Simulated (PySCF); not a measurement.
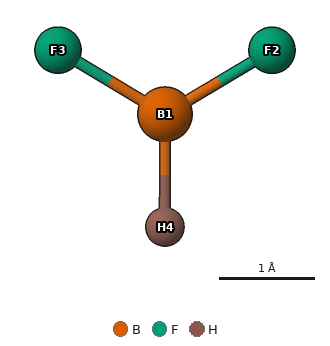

**Figure 1.** The structure (ball-and-stick view, seen on its broad side; atoms are numbered from 1 in the order of the input).

## Frequency calculation of BHF$_{2}$

System: BHF$_{2}$.
Method: RKS PBE0-D4/def2-TZVP, density fitting (PySCF 2.14.0).

The geometry comes from this level: PBE0-D4/def2-TZVP.

## The input
```python
import json, numpy as np
from pyscf import gto, scf, dft, mp, cc
EV, BOHR = 27.211386245988, 0.529177210903
mol = gto.M(atom="""
B -1.343247 -0.242210 0.014584
F -1.541103 -0.878292 -1.117381
F -1.476652 1.064197 0.020893
H -1.051279 -0.833370 1.006781
""", basis="def2-tzvp", charge=0, spin=0, max_memory=7225, verbose=0)
def mean_field(mol, dm=None):
    mf = dft.RKS(mol, xc="pbe0").density_fit()
    mf.conv_tol = 1e-9; mf.grids.level = 4
    mf.kernel(dm0=dm)
    if not mf.converged: mf = mf.newton().run(mf.mo_coeff, mf.mo_occ)
    assert mf.converged
    return mf
def d4(mol):
    from pyscf.dispersion.dftd4 import DFTD4Dispersion
    real = gto.M(atom=[(mol.atom_pure_symbol(i), mol.atom_coord(i)) for i in range(4)], unit='B', charge=mol.charge, spin=None, basis='def2-svp', verbose=0)
    r = DFTD4Dispersion(real, xc="pbe0", atm=True).get_dispersion(grad=True); return r["energy"], r["gradient"]
def energy_and_gradient(mol, dm=None):
    mf = mean_field(mol, dm); e, g = d4(mol)
    return mf, (mf.e_tot + e) * EV, (mf.nuc_grad_method().kernel()[:4] + g) * EV / BOHR
out = {}
from pyscf.hessian import thermo
mf = mean_field(mol); n = mol.natm; h = mf.Hessian().kernel(); x0 = mol.atom_coords()
for i in range(n):
    for a in range(3):
        g = []
        for s in (1, -1):
            x = x0.copy(); x[i, a] += s * 0.005; g.append(d4(mol.set_geom_(x, unit='B', inplace=False))[1])
        h[i, :, a, :] += (g[0] - g[1]) / 0.01
for i in range(n): h[i, i] -= h[i].sum(0)  # translational sum rule: the analytic Hessian lacks the grid's response
w = thermo.harmonic_analysis(mol, h, imaginary_freq=False)['freq_wavenumber']; r = w[w > 0] * 1.239842e-4; T = [298.15, 498.15, 698.15, 898.15]
print("Vibrations: " + " ".join(f"{a:.2f}" for a in w) + f" cm⁻¹, zero-point energy {r.sum() / 2:.6f} eV")
A = [r.sum() / 2 + 8.617333e-5 * t * np.log(1 - np.exp(-r / 8.617333e-5 / t)).sum() for t in T]
out.update(energy=(mf.e_tot + d4(mol)[0]) * EV, converged=True, hessian=(h.transpose(0, 2, 1, 3).reshape(3 * n, -1) * EV / BOHR**2).round(5).tolist(), temperatures=T, free_energy=A)
out['s2'] = mf.spin_square()[0]; out['nelec'] = mol.nelec
print(f"Total energy {out['energy']:.6f} eV, <S^2> {out['s2']:.4f}")
json.dump(out, open("out.json", "w"), default=float)
```

Machine: 4 threads of Intel Xeon, 31 GiB of memory available, shared host.

Launch command:
```bash
OMP_NUM_THREADS=4 python run.py
```

## Output
```
Vibrations: 539.27 925.49 1088.49 1186.87 1444.13 2689.84 cm⁻¹, zero-point energy 0.488132 eV
Total energy -6125.868478 eV, <S^2> 0.0000
```

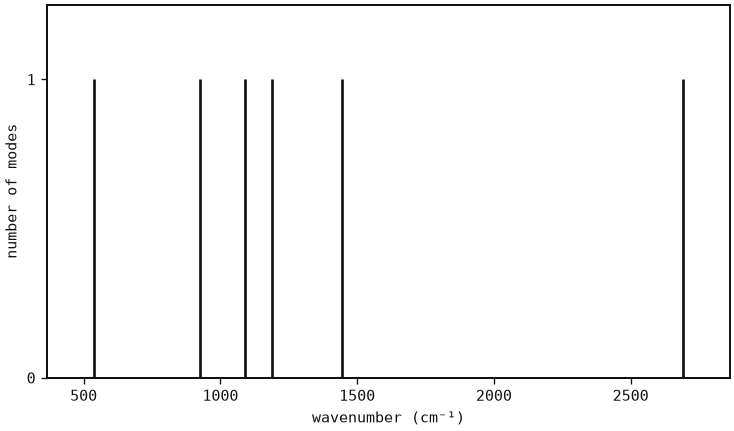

**Figure 2.** Harmonic vibrational wavenumbers from the force constants; neighbouring modes closer than 10 cm⁻¹ are counted in one stick. 6 modes from 539 to 2690 cm⁻¹, none imaginary.

## Results in brief

| quantity | value |
| --- | --- |
| outcome | converged |
| total energy | −6125.8685 eV |
| wall time | 21 s (CPU time 66 s) |
| peak memory | 1.3 GiB |
